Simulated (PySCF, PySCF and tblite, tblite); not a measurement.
# C₃H₅GeN₂O−: a path driven as rotation about a bond, and NMR exchange, part 2 of 2

PySCF and tblite. Atoms count from 0.

## 7. Shieldings, saddle of leg 1: PBE/pcSseg-1

The job: settings as JSON, then the geometry in Å.

```
{"job": {"kind": "nmr", "xc": "PBE", "basis": "pcSseg-1", "pop": false}, "charge": -1, "multiplicity": 1}
Ge    -2.243074     0.390981     0.031938
O     -0.852135     0.154277     0.984673
C      0.433017    -0.026941     0.454052
C      0.865180    -0.978422    -0.438159
N      2.200832    -0.802848    -0.636157
C      2.483167     0.240996     0.138157
N      1.461621     0.767625     0.823591
H     -3.315943     0.592194     1.070547
H     -2.621209    -0.805975    -0.816317
H     -2.191225     1.581179    -0.900256
H      0.298693    -1.761783    -0.922160
H      3.481077     0.648718     0.210091
```

Output:

```text
coarse grid: 50736 points
cycle   1  E = -2377.9423279617  dE =  5.399e-01  |g| = 1.388e+00  |ddm| = 3.526e+00
cycle   2  E = -2374.8639196333  dE =  3.078e+00  |g| = 3.339e+00  |ddm| = 1.473e+01
cycle   3  E = -2378.0323964836  dE = -3.168e+00  |g| = 7.501e-01  |ddm| = 1.472e+01
cycle   4  E = -2378.1626618498  dE = -1.303e-01  |g| = 2.468e-01  |ddm| = 8.060e-01
cycle   5  E = -2378.1681533118  dE = -5.491e-03  |g| = 2.102e-01  |ddm| = 4.233e-01
cycle   6  E = -2378.1764225857  dE = -8.269e-03  |g| = 7.924e-02  |ddm| = 2.275e-01
cycle   7  E = -2378.1777981378  dE = -1.376e-03  |g| = 2.820e-02  |ddm| = 1.049e-01
cycle   8  E = -2378.1779802235  dE = -1.821e-04  |g| = 7.686e-03  |ddm| = 2.901e-02
cycle   9  E = -2378.1779905657  dE = -1.034e-05  |g| = 3.911e-03  |ddm| = 1.047e-02
cycle  10  E = -2378.1779941127  dE = -3.547e-06  |g| = 6.472e-04  |ddm| = 3.885e-03
final grid: 106720 points
cycle  11  E = -2378.1779932986  dE =  1.963e-07  |g| = 1.332e-03  |ddm| = 1.975e-03
cycle  12  E = -2378.1779919139  dE =  1.385e-06  |g| = 3.047e-03  |ddm| = 3.366e-03
cycle  13  E = -2378.1779935993  dE = -1.685e-06  |g| = 3.466e-04  |ddm| = 2.492e-03
cycle  14  E = -2378.1779936221  dE = -2.285e-08  |g| = 4.548e-05  |ddm| = 3.589e-04
cycle  15  E = -2378.1779936225  dE = -3.624e-10  |g| = 2.363e-05  |ddm| = 5.710e-05
converged SCF energy = -2378.1779936225

GIAO shielding tensors (ppm)
atom      isotropic    diamagn.    paramagn.     s11        s22        s33       span
  0 Ge    1394.716    2755.822   -1361.106   1215.793   1300.754   1667.602    451.809
  1 O      274.395     404.279    -129.883    209.338    259.273    354.575    145.238
  2 C       21.592     249.985    -228.393    -31.412     42.808     53.381     84.793
  3 C       79.626     255.277    -175.650     17.654     88.773    132.452    114.797
  4 N      -20.409     337.368    -357.777   -198.203    -73.082    210.058    408.261
  5 C       48.071     254.131    -206.060    -22.582     72.143     94.653    117.235
  6 N      -11.134     333.428    -344.562   -163.530    -62.435    192.563    356.093
  7 H       26.758      29.417      -2.659     19.881     22.395     37.997     18.116
  8 H       26.488      29.702      -3.214     19.534     22.673     37.256     17.723
  9 H       26.840      29.329      -2.489     20.493     22.559     37.468     16.975
 10 H       25.484      34.636      -9.152     23.259     24.832     28.360      5.101
 11 H       25.219      30.959      -5.740     21.502     25.779     28.377      6.875
```

Run time: 20 s. Hardware: 1 thread of Intel Xeon 6975P-C, shared host; peak memory 0.58 GiB.

Key values: HOMO 0.38 eV, LUMO 3.40 eV.

## 8. Shieldings, end: PBE/pcSseg-1

The job: settings as JSON, then the geometry in Å.

```
{"job": {"kind": "nmr", "xc": "PBE", "basis": "pcSseg-1", "pop": false}, "charge": -1, "multiplicity": 1}
Ge    -2.249776     0.199856     0.020035
O     -0.800524     0.545133     0.837008
C      0.463674     0.196546     0.351768
C      0.788147    -0.476434    -0.801188
N      2.143529    -0.591672    -0.865271
C      2.544425     0.016376     0.247330
N      1.583675     0.518697     1.033826
H     -3.276210     0.780942     0.952860
H     -2.526567    -1.276412    -0.170989
H     -2.375533     0.855607    -1.338553
H      0.121239    -0.869209    -1.560629
H      3.588964     0.104320     0.508308
```

Output:

```text
coarse grid: 50736 points
cycle   1  E = -2377.9420051967  dE =  5.532e-01  |g| = 1.388e+00  |ddm| = 3.536e+00
cycle   2  E = -2374.8013527470  dE =  3.141e+00  |g| = 3.361e+00  |ddm| = 1.557e+01
cycle   3  E = -2378.0275252851  dE = -3.226e+00  |g| = 7.561e-01  |ddm| = 1.558e+01
cycle   4  E = -2378.1637408500  dE = -1.362e-01  |g| = 2.264e-01  |ddm| = 7.950e-01
cycle   5  E = -2378.1707074427  dE = -6.967e-03  |g| = 1.702e-01  |ddm| = 4.031e-01
cycle   6  E = -2378.1768939625  dE = -6.187e-03  |g| = 5.130e-02  |ddm| = 1.842e-01
cycle   7  E = -2378.1773592513  dE = -4.653e-04  |g| = 2.472e-02  |ddm| = 7.569e-02
cycle   8  E = -2378.1775002863  dE = -1.410e-04  |g| = 5.923e-03  |ddm| = 2.564e-02
cycle   9  E = -2378.1775050454  dE = -4.759e-06  |g| = 3.901e-03  |ddm| = 8.244e-03
cycle  10  E = -2378.1775085338  dE = -3.488e-06  |g| = 7.317e-04  |ddm| = 3.729e-03
final grid: 106720 points
cycle  11  E = -2378.1775239916  dE =  4.630e-07  |g| = 1.717e-03  |ddm| = 2.601e-03
cycle  12  E = -2378.1775200763  dE =  3.915e-06  |g| = 4.538e-03  |ddm| = 5.232e-03
cycle  13  E = -2378.1775245756  dE = -4.499e-06  |g| = 4.745e-04  |ddm| = 3.940e-03
cycle  14  E = -2378.1775246152  dE = -3.960e-08  |g| = 9.071e-05  |ddm| = 4.037e-04
cycle  15  E = -2378.1775246170  dE = -1.828e-09  |g| = 2.224e-05  |ddm| = 1.113e-04
cycle  16  E = -2378.1775246171  dE = -8.868e-11  |g| = 5.107e-06  |ddm| = 2.022e-05
converged SCF energy = -2378.1775246171

GIAO shielding tensors (ppm)
atom      isotropic    diamagn.    paramagn.     s11        s22        s33       span
  0 Ge    1391.458    2755.972   -1364.514   1220.569   1270.879   1682.927    462.358
  1 O      258.285     404.542    -146.257    163.961    300.330    310.562    146.601
  2 C       20.487     249.382    -228.895    -31.659     37.540     55.580     87.239
  3 C       85.095     256.749    -171.654     26.289    101.536    127.461    101.172
  4 N      -18.615     336.701    -355.316   -190.787    -70.363    205.306    396.093
  5 C       47.224     254.050    -206.826    -25.066     74.195     92.545    117.611
  6 N       -7.868     334.291    -342.159   -155.896    -58.065    190.358    346.254
  7 H       27.049      29.393      -2.343     19.919     23.094     38.135     18.215
  8 H       26.472      29.446      -2.974     20.791     21.411     37.214     16.423
  9 H       26.502      29.408      -2.907     20.864     21.413     37.228     16.364
 10 H       25.748      35.134      -9.385     23.286     25.251     28.707      5.421
 11 H       25.116      30.866      -5.750     21.200     25.806     28.341      7.141
```

It took 21 s on 1 thread of Intel Xeon 6975P-C, shared host; peak memory 0.59 GiB.

In short: HOMO 0.46 eV, LUMO 3.42 eV.

## 9. Barriers, rates and exchange

The job: settings as JSON, then the geometry in Å.

```
{"job": {"smiles": "[GeH3][O]c1c[n-]cn1", "charge": -1, "mult": 1, "motion": "rotation", "what": "aryl ether", "atoms": [2, 1], "drives": [{"terms": [["t", [3, 2, 1, 0], 0.5], ["t", [6, 2, 1, 0], 0.5]], "by": 180, "n": 12}], "study": "path", "level": {"kind": "nmr", "xc": "PBE", "basis": "pcSseg-1"}, "fields": [360, 800, 900], "first": 1, "seed": 373, "kind": "path"}, "charge": -1, "multiplicity": 1}
Ge    -1.848876     0.750389    -0.055434
O     -1.202448    -0.823405     0.463552
C      0.135415    -0.691186     0.190419
C      1.238377    -1.480382     0.322310
N      2.318463    -0.769807    -0.138647
C      1.810340     0.389134    -0.515946
N      0.482857     0.502352    -0.341857
H     -3.330012     0.490530     0.292086
H     -1.869413     1.000105    -1.537580
H     -1.483500     1.929694     0.802059
H      1.338630    -2.481696     0.704242
H      2.411366     1.183586    -0.931187
```

Output:

```text
stationary points (kcal/mol above the start)
  n  kind          group   xTB      DFT    lowest mode
  0  minimum      Cs       0.00     0.00     110.3
  1  saddle       C1      12.25     7.43     -47.1
  2  minimum      Cs      11.58     7.65      48.3

GFN2-xTB energies: T/K, barrier G, reaction G (kcal/mol), k forward, k back (1/s)
 150.00    11.39    10.76   0.000158   7.49e+11
 200.00    11.39    10.67       2.97   1.37e+12
 250.00    11.41    10.59   1.11e+03   1.99e+12
 298.15    11.44    10.51   5.11e+04   2.57e+12
 350.00    11.49    10.42   9.77e+05   3.14e+12
 400.00    11.55    10.34   8.15e+06   3.64e+12
 500.00    11.71    10.19   1.59e+08   4.52e+12

PBE/pcSseg-1 + D3(BJ) energies: T/K, barrier G, reaction G (kcal/mol), k forward, k back (1/s)
 150.00     6.57     6.83   1.65e+03   1.46e+13
 200.00     6.57     6.74   5.47e+05   1.27e+13
 250.00     6.59     6.65   1.81e+07   1.19e+13
 298.15     6.62     6.57   1.74e+08   1.14e+13
 350.00     6.67     6.49   9.96e+08   1.12e+13
 400.00     6.73     6.41   3.49e+09   1.11e+13
 500.00     6.89     6.26   2.03e+10    1.1e+13
```

Barriers by level (kcal/mol; entropies in cal/(mol K)). Zero-point and thermal terms come from xTB in every row. ΔG‡ leaves symmetry out; the rate counts equivalent paths (a factor of 2); effective ΔG‡, where given, is the barrier that would give that rate by Eyring's equation alone:

```tsv
level	ΔE‡	with zero-point	ΔH‡	ΔS‡	ΔG‡ (298 K)	ΔE of reaction	k at 298 K (1/s)	effective ΔG‡
GFN2-xTB	12.25	11.48	11.32	-0.4	11.44	11.58	5.1e+04	11.03
PBE/pcSseg-1 + D3(BJ)	7.43	6.66	6.50	-0.4	6.62	7.65	–	–
```

Where the barrier is not positive, the rates in the log have no meaning.

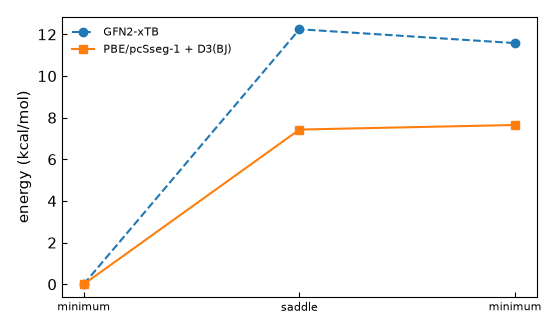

The xTB stationary points, at both levels.

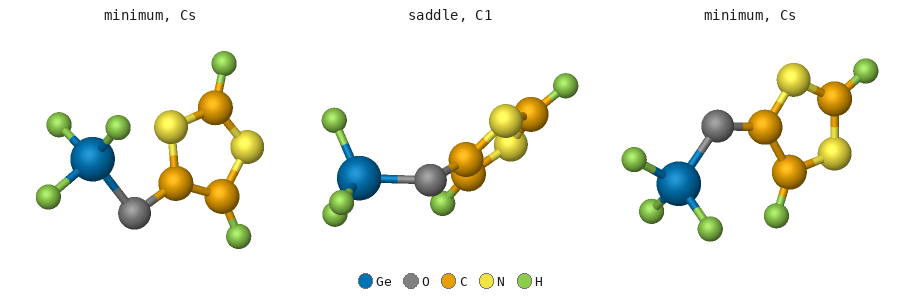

The stationary points in order.

## 10. Nudged elastic band

The job: settings as JSON, then the geometry in Å.

```
{"job": {"start": "idpp", "steps": 3, "xc": "GFN2-xTB", "basis": "xTB", "kind": "neb"}, "charge": -1, "multiplicity": 1}
Ge    -1.848876     0.750389    -0.055434
O     -1.202448    -0.823405     0.463552
C      0.135415    -0.691186     0.190419
C      1.238377    -1.480382     0.322310
N      2.318463    -0.769807    -0.138647
C      1.810340     0.389134    -0.515946
N      0.482857     0.502352    -0.341857
H     -3.330012     0.490530     0.292086
H     -1.869413     1.000105    -1.537580
H     -1.483500     1.929694     0.802059
H      1.338630    -2.481696     0.704242
H      2.411366     1.183586    -0.931187
```

Output:

```text
image   E - E0 / eV
  0       0.0000
  1       0.6750
  2       2.9192
  3       4.1936
  4       4.0574
  5       1.5537
  6       0.5022
```

This input is unsound on purpose: too few band steps.

The run did not converge, so its numbers are no properties of the molecule.

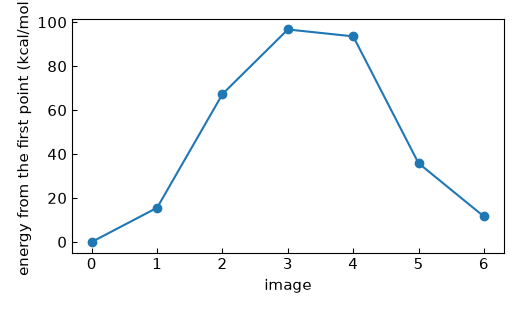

Energy along the band.

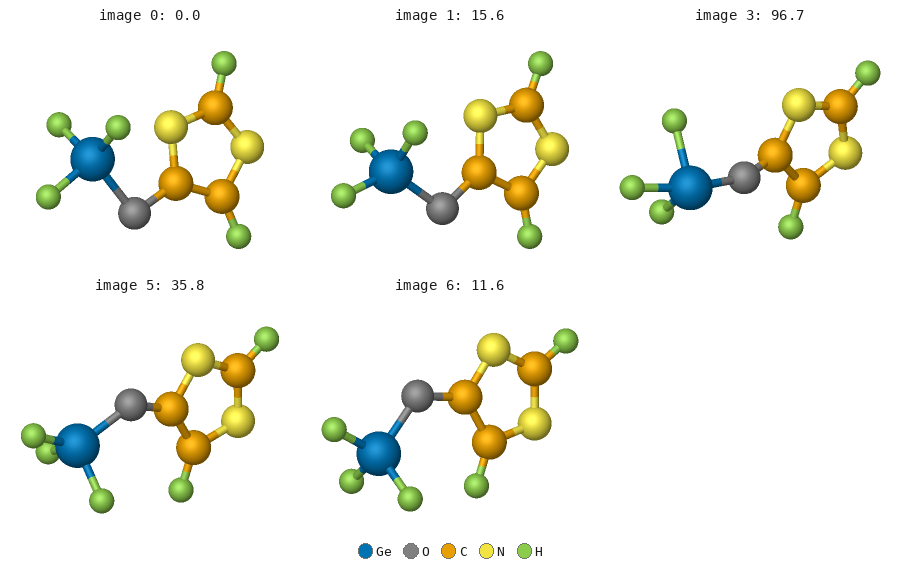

Images along the band, with energies in kcal/mol.

## 11. Results

The summary covers parts 1 to 2.

| quantity | value |
| --- | --- |
| barrier (GFN2-xTB) | ΔE‡ 12.2 kcal/mol |
| xTB's saddle at PBE/pcSseg-1 + D3(BJ) | 7.4 kcal/mol from the start, 6.7 with zero-point energy |
| stages that failed or stayed incomplete | 1 |

What this shows: On the xTB geometries PBE/pcSseg-1 + D3(BJ) finds no proper saddle: the saddle lies below the end, so these points are not stationary on its surface. No rate or coalescence follows from it.
